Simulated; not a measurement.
CH$_{5}$AlO: geometry relaxation (part 1 of 2)

- system: CH$_{5}$AlO
- method: UKS PBE0-D4/6-31G*

The input holds or restrains some coordinates. It belongs to a series of runs on one base structure; here: pulled along the bonds that form and break, towards end B. Figures and captions count atoms from 1; the log counts them from 0 in places.

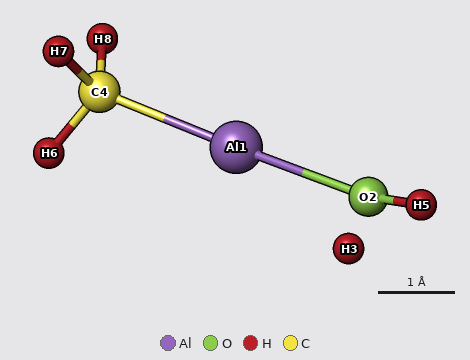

The starting structure (ball-and-stick view, seen at a tilt; atoms are numbered from 1 in the order of the input). Sticks mark near contacts.

## Input file
```yaml
crystal:
  periodic: [false, false, false]
  atoms:
    - { symbol: Al, position_ang: [-0.1348, -0.1514, -0.2893] }
    - { symbol: O, position_ang: [0.5297, -1.2718, -2.0387] }
    - { symbol: H, position_ang: [-0.43, -1.8054, -1.3724] }
    - { symbol: C, position_ang: [-0.227, 1.0252, 1.361] }
    - { symbol: H, position_ang: [1.0095, -1.585, -2.829] }
    - { symbol: H, position_ang: [-0.3769, 0.4197, 2.2665] }
    - { symbol: H, position_ang: [0.6832, 1.6195, 1.5478] }
    - { symbol: H, position_ang: [-1.0535, 1.7493, 1.354] }
magnetization:
  spin_polarized: true
basis:
  gaussian: { orbitals: "6-31G*" }
hamiltonian:
  xc: pbe0
  dispersion: d4
relax:
  f_tol: 0.15
  max_steps: 25
  restrain:
    - { distance: [2, 1], at: 0.97, k: 30.0 }
    - { distance: [0, 1], at: 3.17, k: 30.0 }
    - { distance: [0, 2], at: 2.82, k: 30.0 }
```

Launched with:
```bash
dft run input.yaml --threads 2 --pin off --max-ram 3072MiB --backend cpu --events-out ev --progress --plain --runs-dir out
```

## What the program printed
```
The last accepted step is kept in [file] (removed where the run ends without a failure and the disk answers)
Engine: dft, x86_64-unknown-linux-gnu
Functional definition: PBE0
  parameter a = 0.25
  parameter kappa = 0.804
  parameter beta = 0.06672455060314922
  exchange = (1 - a)*pbe_x(kappa = kappa, mu = beta*pi^2/3) + a*exact_x
  correlation = pbe_c(beta = beta)
638 factors; integrals over basis functions are off by at most 5.7e-4 eV
mean field evaluation 1: about -9744.2196 eV, gradient 4.4e1 eV
mean field evaluation 2: about -9723.1558 eV, gradient 8.1e1 eV
mean field evaluation 4: about -9752.1988 eV, gradient 4.8e0 eV
mean field evaluation 8: about -9752.3219 eV, gradient 3.8e-2 eV
mean field evaluation 16: about -9752.3219 eV, gradient 7.9e-5 eV
mean field -9752.32193245 eV, -358.3912206563 hartree, gradient 8.0e-6 eV, S^2 0.000000; 2 other end points of the search recorded, 0 dependent functions left out
the calculation of the forces begins
reference -9752.32196007 eV, -358.3912216715 hartree; 16, 16 occupied and 43, 43 virtual orbitals, 638 factors
relax step   1: F+E_penalty+E_count = -9752.40596515 eV  Δ(F+E_penalty+E_count) = +0.000e0 eV  max|allowed force component| = 1.814e0 eV/Å  E_restraint = 26.26208562 eV  max|allowed force component, restraints' pulls added| = 3.725e1 eV/Å  Δτ_max = 0.0000 Å  (51 SCF iters, accepted)
  distance H 2 - O 1 = 1.2844 Å
  distance Al 0 - O 1 = 2.1811 Å
  distance Al 0 - H 2 = 1.9990 Å
these checks for a lower state are left out or cut short: starts, cluster_reference, orbital_swaps, neighbouring_geometries, increment
638 factors; integrals over basis functions are off by at most 5.2e-4 eV
mean field evaluation 32: about -9752.0643 eV, gradient 9.4e-3 eV
mean field -9752.06434333 eV, -358.3817544308 hartree, gradient 1.9e-5 eV, S^2 0.000000; 0 other end points of the search recorded, 0 dependent functions left out
[... from here on the field's lines of each further geometry are left out, up to the last ...]
relax step   2: F+E_penalty+E_count = -9752.16255509 eV  Δ(F+E_penalty+E_count) = +2.434e-1 eV  max|allowed force component| = 4.163e0 eV/Å  E_restraint = 13.28746909 eV  max|allowed force component, restraints' pulls added| = 2.480e1 eV/Å  Δτ_max = 0.1950 Å  (50 SCF iters, accepted)
relax step   3: F+E_penalty+E_count = -9751.89046512 eV  Δ(F+E_penalty+E_count) = +2.721e-1 eV  max|allowed force component| = 5.297e0 eV/Å  E_restraint = 4.34628231 eV  max|allowed force component, restraints' pulls added| = 1.008e1 eV/Å  Δτ_max = 0.1949 Å  (46 SCF iters, accepted)
relax step   4: F+E_penalty+E_count = -9752.36531743 eV  Δ(F+E_penalty+E_count) = -4.749e-1 eV  max|allowed force component| = 5.073e0 eV/Å  E_restraint = 0.67207325 eV  max|allowed force component, restraints' pulls added| = 3.983e0 eV/Å  Δτ_max = 0.1947 Å  (48 SCF iters, accepted)
relax step   5: F+E_penalty+E_count = -9753.19306571 eV  Δ(F+E_penalty+E_count) = -8.277e-1 eV  max|allowed force component| = 3.820e0 eV/Å  E_restraint = 0.10174153 eV  max|allowed force component, restraints' pulls added| = 2.452e0 eV/Å  Δτ_max = 0.1947 Å  (33 SCF iters, accepted)
relax step   6: F+E_penalty+E_count = -9753.62713862 eV  Δ(F+E_penalty+E_count) = -4.341e-1 eV  max|allowed force component| = 2.478e0 eV/Å  E_restraint = 0.08453721 eV  max|allowed force component, restraints' pulls added| = 3.902e0 eV/Å  Δτ_max = 0.1948 Å  (32 SCF iters, accepted)
relax step   7: F+E_penalty+E_count = -9754.04391710 eV  Δ(F+E_penalty+E_count) = -4.168e-1 eV  max|allowed force component| = 8.069e-1 eV/Å  E_restraint = 0.00048976 eV  max|allowed force component, restraints' pulls added| = 8.069e-1 eV/Å  Δτ_max = 0.1994 Å  (34 SCF iters, accepted)
relax step   8: F+E_penalty+E_count = -9754.09730885 eV  Δ(F+E_penalty+E_count) = -5.339e-2 eV  max|allowed force component| = 2.595e-1 eV/Å  E_restraint = 0.00262869 eV  max|allowed force component, restraints' pulls added| = 3.580e-1 eV/Å  Δτ_max = 0.2000 Å  (32 SCF iters, accepted)
relax step   9: F+E_penalty+E_count = -9754.06395168 eV  Δ(F+E_penalty+E_count) = +3.336e-2 eV  max|allowed force component| = 1.899e0 eV/Å  E_restraint = 0.01138759 eV  max|allowed force component, restraints' pulls added| = 2.138e0 eV/Å  Δτ_max = 0.1951 Å  (35 SCF iters, rejected (line search))
relax step  10: F+E_penalty+E_count = -9754.11242739 eV  Δ(F+E_penalty+E_count) = -1.512e-2 eV  max|allowed force component| = 2.597e-1 eV/Å  E_restraint = 0.00088801 eV  max|allowed force component, restraints' pulls added| = 2.597e-1 eV/Å  Δτ_max = 0.0974 Å  (33 SCF iters, accepted)
relax step  11: F+E_penalty+E_count = -9754.12473884 eV  Δ(F+E_penalty+E_count) = -1.231e-2 eV  max|allowed force component| = 3.480e-1 eV/Å  E_restraint = 0.00014049 eV  max|allowed force component, restraints' pulls added| = 3.480e-1 eV/Å  Δτ_max = 0.0975 Å  (33 SCF iters, accepted)
relax step  12: F+E_penalty+E_count = -9754.13973846 eV  Δ(F+E_penalty+E_count) = -1.500e-2 eV  max|allowed force component| = 5.233e-1 eV/Å  E_restraint = 0.00035644 eV  max|allowed force component, restraints' pulls added| = 5.233e-1 eV/Å  Δτ_max = 0.1469 Å  (32 SCF iters, accepted)
relax step  13: F+E_penalty+E_count = -9754.16124714 eV  Δ(F+E_penalty+E_count) = -2.151e-2 eV  max|allowed force component| = 1.612e-1 eV/Å  E_restraint = 0.00044146 eV  max|allowed force component, restraints' pulls added| = 1.537e-1 eV/Å  Δτ_max = 0.2000 Å  (35 SCF iters, accepted)
relax step  14: F+E_penalty+E_count = -9754.17115035 eV  Δ(F+E_penalty+E_count) = -9.903e-3 eV  max|allowed force component| = 3.157e-1 eV/Å  E_restraint = 0.00222332 eV  max|allowed force component, restraints' pulls added| = 3.543e-1 eV/Å  Δτ_max = 0.1935 Å  (34 SCF iters, accepted)
relax step  15: F+E_penalty+E_count = -9754.17362178 eV  Δ(F+E_penalty+E_count) = -2.471e-3 eV  max|allowed force component| = 3.995e-1 eV/Å  E_restraint = 0.00167854 eV  max|allowed force component, restraints' pulls added| = 2.671e-1 eV/Å  Δτ_max = 0.1359 Å  (31 SCF iters, accepted)
relax step  16: F+E_penalty+E_count = -9754.17491205 eV  Δ(F+E_penalty+E_count) = -1.290e-3 eV  max|allowed force component| = 3.612e-1 eV/Å  E_restraint = 0.00184489 eV  max|allowed force component, restraints' pulls added| = 2.358e-1 eV/Å  Δτ_max = 0.0146 Å  (31 SCF iters, accepted)
relax step  17: F+E_penalty+E_count = -9754.17685690 eV  Δ(F+E_penalty+E_count) = -1.945e-3 eV  max|allowed force component| = 2.628e-1 eV/Å  E_restraint = 0.00165201 eV  max|allowed force component, restraints' pulls added| = 1.599e-1 eV/Å  Δτ_max = 0.0840 Å  (31 SCF iters, accepted)
the calculation of the forces begins
reference -9754.08293127 eV, -358.4559361693 hartree; 16, 16 occupied and 43, 43 virtual orbitals, 638 factors
relax step  18: F+E_penalty+E_count = -9754.17820040 eV  Δ(F+E_penalty+E_count) = -1.344e-3 eV  max|allowed force component| = 2.048e-1 eV/Å  E_restraint = 0.00156753 eV  max|allowed force component, restraints' pulls added| = 1.144e-2 eV/Å  Δτ_max = 0.0440 Å  (34 SCF iters, accepted)
  distance H 2 - O 1 = 0.9698 Å
  distance Al 0 - O 1 = 3.1606 Å
  distance Al 0 - H 2 = 2.8241 Å
638 factors; integrals over basis functions are off by at most 3.8e-4 eV
mean field evaluation 160: about -9754.0829 eV, gradient 9.7e-3 eV
```

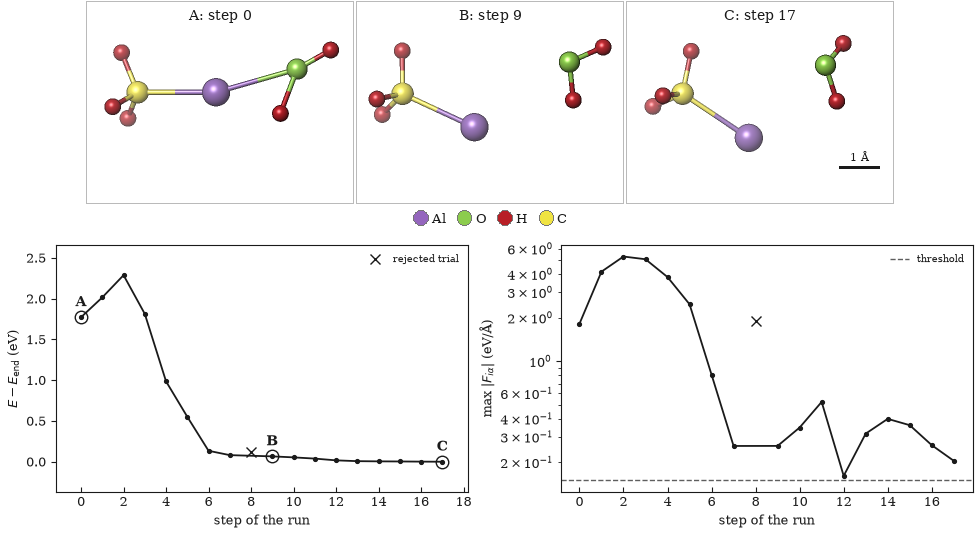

Frames of the restrained relaxation (ball-and-stick view, seen at a tilt) above the curves, on which the letters mark them (the first geometry is step 0 here and step 1 in the log).

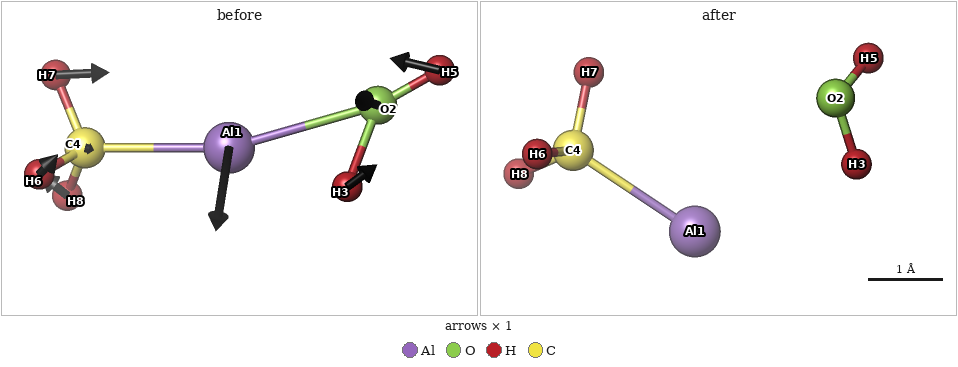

Before (left) and after (right) the restrained relaxation, at one scale (ball-and-stick view, seen at a tilt). The black arrows give the displacements, at true length. The largest move after the best rigid fit is that of Al1, 1.29 Å. By element the largest moves are Al 1.29 Å, H 0.74 Å, O 0.67 Å, C 0.13 Å. Among the contacts that change: Al1–O2 2.181 → 3.161 Å, O2–H3 1.284 → 0.970 Å, Al1–C4 2.029 → 1.993 Å, O2–H5 0.976 → 0.967 Å. New bonds form: O2–H3 (1.28 → 0.97 Å). Bonds break: Al1–O2 (2.18 → 3.16 Å). Among the angles that change: H3–O2–H5 130.8° → 103.5°, Al1–C4–H7 114.4° → 111.7°. The energy falls by 1.772 eV in 17 geometry steps. Largest force component: 1.8 eV/Å at the start, 0.2 eV/Å at the end. The line search rejected the trial step at point 8 (counted from 0) and went back. (Atoms are counted from 1 in the order of the input.)

```
mean field -9754.08290665 eV, -358.4559352646 hartree, gradient 1.8e-5 eV, S^2 0.000000; 3 other end points of the search recorded, 0 dependent functions left out
the calculation of the forces begins
reference -9754.08293127 eV, -358.4559361693 hartree; 16, 16 occupied and 43, 43 virtual orbitals, 638 factors
Total energy: -9754.17822502 eV, -358.4594381501 hartree
Atom 0 at    -1.384296     0.173847    -0.169214 Å, force     0.143441    -0.081476    -0.057511 eV/Å
Atom 1 at     0.745015    -1.675868    -1.595459 Å, force    -0.204818     0.175243     0.116633 eV/Å
Atom 2 at    -0.192060    -1.781367    -1.821834 Å, force     0.053736    -0.088484    -0.061926 eV/Å
Atom 3 at    -0.243235     0.978745     1.252917 Å, force    -0.000648     0.010753     0.002314 eV/Å
Atom 4 at     1.086381    -1.113925    -2.304001 Å, force     0.010528    -0.005728     0.001305 eV/Å
Atom 5 at    -0.022575     0.253853     2.050909 Å, force     0.003830    -0.001517    -0.002487 eV/Å
Atom 6 at     0.726039     1.314957     0.855602 Å, force     0.001754    -0.006183    -0.001907 eV/Å
Atom 7 at    -0.715069     1.849857     1.730980 Å, force    -0.007823    -0.002610     0.003581 eV/Å
Dipole moment:     0.037136     0.187852    -0.191947 e Å
```

## Trajectory as extended XYZ (Å, eV, eV/Å), 18 frames, from step=1 to step=18
```
8
Properties=species:S:1:pos:R:3:forces:R:3 step=1 energy=-9752.40596
Al   -0.1348   -0.1514   -0.2893   -0.8955  -0.9778   0.1106
O     0.5297   -1.2718   -2.0387   -1.1958   0.4575   1.8144
H    -0.4300   -1.8054   -1.3724    1.4336   0.9375  -1.0061
C    -0.2270    1.0252    1.3610    0.7131   0.4934  -0.1177
H     1.0095   -1.5850   -2.8290    0.0617  -0.5412  -0.3904
H    -0.3769    0.4197    2.2665    0.0173  -0.3051  -0.1634
H     0.6832    1.6195    1.5478   -0.0365  -0.0097   0.0242
H    -1.0535    1.7493    1.3540   -0.0978  -0.0546  -0.2718
8
Properties=species:S:1:pos:R:3:forces:R:3 step=2 energy=-9752.16256
Al   -0.1630   -0.0200   -0.1480   -0.8009  -2.0832  -1.7493
O     0.5205   -1.3435   -2.0906   -2.9813   0.8977   4.1627
H    -0.4029   -1.8674   -1.4587    2.8671   1.2926  -2.3208
C    -0.2246    1.0377    1.3744    0.4499   1.4821   1.5978
H     1.0171   -1.5957   -2.8455    0.4957  -1.7337  -1.8440
H    -0.3768    0.4177    2.2664    0.0024  -0.2052   0.0407
H     0.6848    1.6211    1.5489    0.1532   0.2118   0.2009
H    -1.0549    1.7503    1.3529   -0.1861   0.1377  -0.0880
```

The PBE0-D4/6-31G* relaxation behind this (8 atoms in its input) took 33 s (wall time) on 2 threads of AMD EPYC 7R43 (Zen 3), with a peak memory of 0.17 GiB. The host was shared, and the program was a development build.
